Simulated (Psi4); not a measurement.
# Single-point calculation of BH3Br (charge −1) (part 1 of 2)

System: BH3Br, charge −1.
Method: CCSD/cc-pV(D+d)Z, RHF (Psi4 1.11).

The geometry comes from this level: GFN2-xTB.

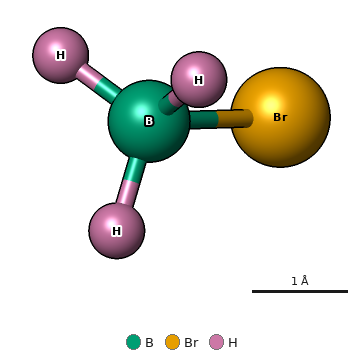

**Figure 1.** The structure (ball-and-stick view, seen at a tilt).

The input (job.dat):
```
memory 1600 mb

molecule {
  -1 1
  B
  Br 1 r2
  H 1 r3 2 a3
  H 1 r4 3 a4 2 d4
  H 1 r5 3 a5 4 d5

  r2 = 2.0263
  r3 = 1.211303
  a3 = 107.56148
  r4 = 1.21133
  a4 = 111.32226
  d4 = 117.58168
  r5 = 1.211325
  a5 = 111.30144
  d5 = 124.8385
  symmetry c1
}

set scf_type pk
set freeze_core true
set print 2
set num_frozen_uocc 4

e_tot, wfn = energy('ccsd/cc-pV(D+d)Z', return_wfn=True)
print_variables()
```

Hardware: 1 thread of AMD EPYC (Zen 3), 64 GiB of memory available, shared host.

Launched with:
```bash
psi4 -n 1 job.dat job.out
```

Log:
```
Psi4 1.11 release

   => Loading Basis Set <=

    Name: CC-PV(D+D)Z
    Role: ORBITAL
    Keyword: BASIS

         ---------------------------------------------------------
                                   SCF
                              RHF Reference
                        1 Threads,   1525 MiB Core
         ---------------------------------------------------------

  ==> Geometry <==

    Molecular point group: c1
    Full point group: C1

    Geometry (in Angstrom), charge = -1, multiplicity = 1:

       Center              X                  Y                   Z               Mass
    ------------   -----------------  -----------------  -----------------  -----------------
         B           -0.000001676578    -0.000000927636    -1.708506186327    11.009305360000
         BR          -0.000001676578    -0.000000927636     0.317793813673    78.918337600000
         H           -0.000001676578     1.154847764828    -2.073991419027     1.007825032230
         H           -1.000173751884    -0.577572890671    -2.073727785078     1.007825032230
         H            1.000325028578    -0.577192101716    -2.073889665894     1.007825032230

  Running in c1 symmetry.

  Rotational constants: A =      4.18021  B =      0.30580  C =      0.30580 [cm^-1]
  Rotational constants: A = 125319.53206  B =   9167.70710  C =   9167.56887 [MHz]
  Nuclear repulsion =   73.969294615212021

  Charge       = -1
  Multiplicity = 1
  Electrons    = 44
  Nalpha       = 22
  Nbeta        = 22

  ==> Algorithm <==

  SCF Algorithm Type is PK.
  DIIS enabled.
  MOM disabled.
  Fractional occupation disabled.
  Guess Type is SAD.
  Energy threshold   = 1.00e-08
  Density threshold  = 1.00e-08
  Integral threshold = 1.00e-12

  ==> Primary Basis <==

  -AO BASIS SET INFORMATION:
    Name                   = CC-PV(D+D)Z
    Blend                  = CC-PV(D+D)Z
    Total number of shells = 26
    Number of primitives   = 127
    Number of AO           = 59
    Number of SO           = 56
    Maximum AM             = 2
    Spherical Harmonics    = TRUE

  -Contraction Scheme:
    Atom   Type   All Primitives // Shells:
   ------ ------ --------------------------
       1     B     17s 4p 1d // 3s 2p 1d
       2    BR     53s 31p 6d // 5s 4p 2d
       3     H     4s 1p // 2s 1p
       4     H     4s 1p // 2s 1p
       5     H     4s 1p // 2s 1p

  ==> Integral Setup <==

  Using in-core PK algorithm.
   Calculation information:
      Number of atoms:                   5
      Number of AO shells:              26
      Number of primitives:            127
      Number of atomic orbitals:        59
      Number of basis functions:        56

      Integral cutoff                 1.00e-12
      Number of threads:                 1

  Performing in-core PK
  Using 2548812 doubles for integral storage.
  We computed 61773 shell quartets total.
  Whereas there are 61776 unique shell quartets.

  ==> DiskJK: Disk-Based J/K Matrices <==

    J tasked:                  Yes
    K tasked:                  Yes
    wK tasked:                  No
    Memory [MiB]:             1144
    Schwarz Cutoff:          1E-12

  Minimum eigenvalue in the overlap matrix is 7.9146469740E-03.
  Reciprocal condition number of the overlap matrix is 1.7937293221E-03.
    Using symmetric orthogonalization.

  ==> Pre-Iterations <==

  SCF Guess: Superposition of Atomic Densities via on-the-fly atomic UHF (no occupation information).

   -------------------------
    Irrep   Nso     Nmo
   -------------------------
     A         56      56
   -------------------------
    Total      56      56
   -------------------------

  ==> Iterations <==

                        Total Energy        Delta E     RMS |[F,P]|

   @RHF iter SAD: -2596.64617973789018   -2.59665e+03   0.00000e+00
   @RHF iter   1: -2598.73484830154257   -2.08867e+00   9.41762e-03 DIIS/ADIIS
   @RHF iter   2: -2598.84873392848431   -1.13886e-01   2.89462e-03 DIIS/ADIIS
   @RHF iter   3: -2598.85897744287422   -1.02435e-02   2.53070e-04 DIIS/ADIIS
   @RHF iter   4: -2598.85924693412289   -2.69491e-04   7.24615e-05 DIIS
   @RHF iter   5: -2598.85926866648924   -2.17324e-05   1.45649e-05 DIIS
   @RHF iter   6: -2598.85926935135012   -6.84861e-07   2.93848e-06 DIIS
   @RHF iter   7: -2598.85926937875047   -2.74003e-08   3.30772e-07 DIIS
   @RHF iter   8: -2598.85926937930435   -5.53882e-10   7.49167e-08 DIIS
   @RHF iter   9: -2598.85926937933300   -2.86491e-11   1.45883e-08 DIIS
   @RHF iter  10: -2598.85926937933573   -2.72848e-12   2.81690e-09 DIIS
  Energy and wave function converged.

  ==> Post-Iterations <==

    Orbital Energies [Eh]
    ---------------------

    Doubly Occupied:

       1A   -489.817103     2A    -64.953399     3A    -58.309923
       4A    -58.309464     5A    -58.309464     6A     -9.600604
       7A     -7.361827     8A     -7.211045     9A     -7.206969
      10A     -7.206969    11A     -2.946718    12A     -2.944695
      13A     -2.944695    14A     -2.940164    15A     -2.940164
      16A     -0.766544    17A     -0.469400    18A     -0.262058
      19A     -0.262018    20A     -0.224240    21A     -0.161254
      22A     -0.161245

    Virtual:

      23A      0.406226    24A      0.446610    25A      0.466301
      26A      0.466324    27A      0.634924    28A      0.634940
      29A      0.645370    30A      0.834018    31A      0.881976
      32A      0.881984    33A      0.951019    34A      0.977128
      35A      0.977134    36A      1.018297    37A      1.018311
      38A      1.035854    39A      1.035895    40A      1.092478
      41A      1.180576    42A      1.334155    43A      1.334164
      44A      1.500659    45A      1.703989    46A      1.737626
      47A      1.737784    48A      1.836781    49A      2.084701
      50A      2.084796    51A      2.212906    52A      2.520097
      53A      2.520291    54A      2.740268    55A      2.740344
      56A      2.813373

    Final Occupation by Irrep:
              A
    DOCC [    22 ]
    NA   [    22 ]
    NB   [    22 ]

  @RHF Final Energy: -2598.85926937933573

   => Energetics <=

    Nuclear Repulsion Energy =             73.9692946152120214
    One-Electron Energy =               -3775.0372025924793888
    Two-Electron Energy =                1102.2086385979309853
    Total Energy =                      -2598.8592693793361832

Computation Completed

Properties will be evaluated at   0.000000,   0.000000,   0.000000 [a0]

Properties computed using the SCF density matrix

 Multipole Moments:

 ------------------------------------------------------------------------------------
     Multipole            Electronic (a.u.)      Nuclear  (a.u.)        Total (a.u.)
 ------------------------------------------------------------------------------------

 L = 1.  Multiply by 2.5417464519 to convert [e a0] to [Debye]
 Dipole X            :         -0.0001993            0.0001560           -0.0000433
 Dipole Y            :         -0.0000965            0.0000863           -0.0000102
 Dipole Z            :          8.5388415           -6.8811662            1.6576754
 Magnitude           :                                                    1.6576754

 ------------------------------------------------------------------------------------

	total time  =          7 seconds =       0.12 minutes
 MINTS: Wrapper to libmints.

   Calculation information:
      Number of threads:                 1
      Number of atoms:                   5
      Number of AO shells:              26
      Number of SO shells:              26
      Number of primitives:            127
      Number of atomic orbitals:        59
      Number of basis functions:        56

      Number of irreps:                  1
      Integral cutoff                 1.00e-12
      Number of functions per irrep: [  56 ]

 OEINTS: Overlap, kinetic, potential, dipole, and quadrupole integrals
         stored in file 35.

      Computing two-electron integrals...done
      Computed 879741 non-zero two-electron integrals.
        Stored in file 33.

	Wfn Parameters:
	--------------------
	Wavefunction         = CCSD
	Number of irreps     = 1
	Number of MOs        = 56
	Number of active MOs = 42
	AO-Basis             = NONE
	Semicanonical        = false
	Reference            = RHF
	Print Level          = 2

	IRREP	# MOs	# FZDC	# DOCC	# SOCC	# VIRT	# FZVR
	-----	-----	------	------	------	------	------
	 A	   56	    10	    12	    0	    30	    4
	Transforming integrals...
	IWL integrals will be deleted.
	(OO|OO)...
	Presorting SO-basis two-electron integrals.
	Sorting File: SO Ints (nn|nn) nbuckets = 1
	Constructing frozen core operators
	Starting first half-transformation.
	h = 0; memfree         = 199996720
	h = 0; rows_per_bucket = 1596
	h = 0; rows_left       = 0
	h = 0; nbuckets        = 1
	Sorting half-transformed integrals.
	First half integral transformation complete.
	Starting second half-transformation.
	h = 0; memfree         = 199996720
	h = 0; rows_per_bucket = 78
	h = 0; rows_left       = 0
	h = 0; nbuckets        = 1
	Two-electron integral transformation complete.
	(OO|OV)...
	Starting second half-transformation.
	h = 0; memfree         = 199996504
	h = 0; rows_per_bucket = 78
	h = 0; rows_left       = 0
	h = 0; nbuckets        = 1
	Two-electron integral transformation complete.
	(OO|VV)...
	Starting second half-transformation.
	h = 0; memfree         = 199995964
	h = 0; rows_per_bucket = 78
	h = 0; rows_left       = 0
	h = 0; nbuckets        = 1
	Two-electron integral transformation complete.
	(OV|OO)...
	Starting first half-transformation.
	h = 0; memfree         = 199996504
	h = 0; rows_per_bucket = 1596
	h = 0; rows_left       = 0
	h = 0; nbuckets        = 1
	Sorting half-transformed integrals.
	First half integral transformation complete.
	Starting second half-transformation.
	h = 0; memfree         = 199996720
	h = 0; rows_per_bucket = 360
	h = 0; rows_left       = 0
	h = 0; nbuckets        = 1
	Two-electron integral transformation complete.
	(OV|OV)...
	Starting second half-transformation.
	h = 0; memfree         = 199996504
	h = 0; rows_per_bucket = 360
	h = 0; rows_left       = 0
	h = 0; nbuckets        = 1
	Two-electron integral transformation complete.
	(OV|VV)...
	Starting second half-transformation.
	h = 0; memfree         = 199995964
	h = 0; rows_per_bucket = 360
	h = 0; rows_left       = 0
	h = 0; nbuckets        = 1
	Two-electron integral transformation complete.
	(VV|OO)...
	Starting first half-transformation.
	h = 0; memfree         = 199995964
	h = 0; rows_per_bucket = 1596
	h = 0; rows_left       = 0
	h = 0; nbuckets        = 1
	Sorting half-transformed integrals.
	First half integral transformation complete.
	Starting second half-transformation.
	h = 0; memfree         = 199996720
	h = 0; rows_per_bucket = 465
	h = 0; rows_left       = 0
	h = 0; nbuckets        = 1
	Two-electron integral transformation complete.
	(VV|OV)...
	Starting second half-transformation.
	h = 0; memfree         = 199996504
	h = 0; rows_per_bucket = 465
	h = 0; rows_left       = 0
	h = 0; nbuckets        = 1
	Two-electron integral transformation complete.
	(VV|VV)...
	Starting second half-transformation.
	h = 0; memfree         = 199995964
	h = 0; rows_per_bucket = 465
	h = 0; rows_left       = 0
	h = 0; nbuckets        = 1
	Two-electron integral transformation complete.
	Frozen core energy     =  -2484.76096773068139

	Size of irrep 0 of <ab|cd> integrals:      0.810 (MW) /      6.480 (MB)
	Total:                                     0.810 (MW) /      6.480 (MB)

	Size of irrep 0 of <ia|bc> integrals:      0.324 (MW) /      2.592 (MB)
	Total:                                     0.324 (MW) /      2.592 (MB)

	Size of irrep 0 of tijab amplitudes:       0.130 (MW) /      1.037 (MB)
	Total:                                     0.130 (MW) /      1.037 (MB)

	Nuclear Rep. energy          =     73.96929461521202
	SCF energy                   =  -2598.85926937933573
	One-electron energy          =   -342.08880084946691
	Two-electron energy          =    154.02120458559764
	Reference energy             =  -2598.85926937933846

	total time  =          1 seconds =       0.02 minutes
            **************************
            *                        *
            *        CCENERGY        *
            *                        *
            **************************

    Nuclear Rep. energy (wfn)     =   73.969294615212021
    SCF energy          (wfn)     = -2598.859269379335728
    Reference energy    (file100) = -2598.859269379338457
```

Timing: the Psi4 run behind this (5 atoms in its input) took 19 s of wall time on one thread of AMD EPYC 7R43 (Zen 3). The machine was shared, so the time is rough.
